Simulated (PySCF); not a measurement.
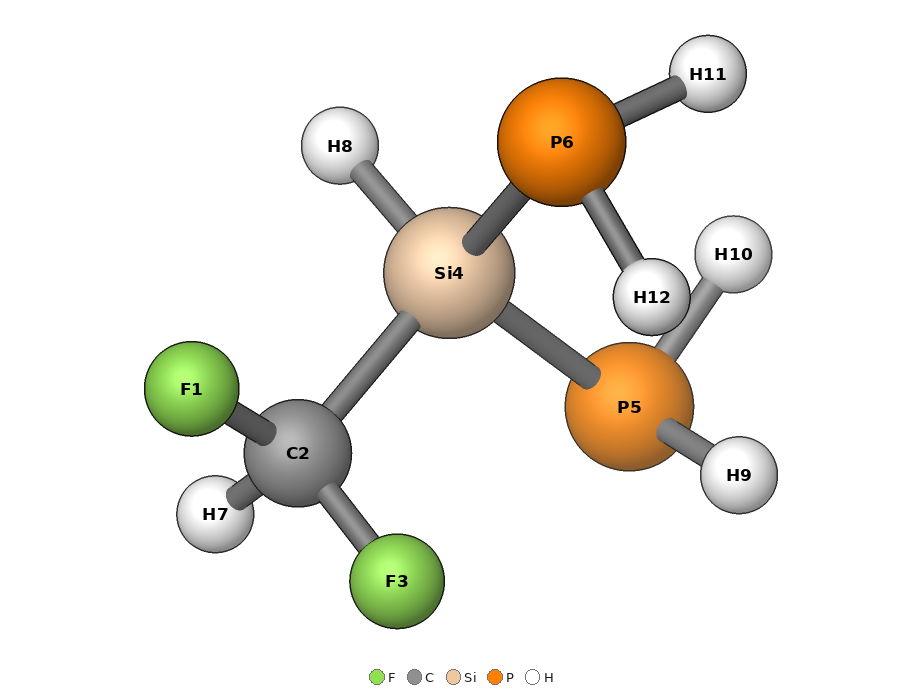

Computed geometry: PBE0-D3(BJ)/def2-SVP optimisation. No frequency run is at hand to confirm it as a minimum. Level of theory: B3LYP/cc-pVTZ indirect spin-spin coupling, non-relativistic, gas phase (PySCF 2.14.0). Isotopes: 13C, 19F, 1H, 31P, 29Si.

Give the spin–spin coupling constants of these pairs, with the number of bonds between them: F1/C2, Si4/P6, Si4/H8, P5/H9, F1/F3, C2/P6, P5/H8, F1/P5, F3/P6, F3/H8.

```csv
pair,bonds apart,J (Hz)
"F1, C2",1,−306.6
"Si4, P6",1,61.5
"Si4, H8",1,−150.6
"P5, H9",1,124.0
"F1, F3",2,305.2
"C2, P6",2,5.7
"P5, H8",2,26.5
"F1, P5",3,2.4
"F3, P6",3,−7.1
"F3, H8",3,23.6
```

Density functionals are unreliable for couplings to fluorine, so those rows may be far off.

Timing: the B3LYP/cc-pVTZ indirect spin-spin coupling run behind this (12 atoms in its input) took 2.6 min of wall time on one thread of Arm Neoverse N1, with a peak memory of 1 GiB. The host was shared with other jobs, which can slow a run.
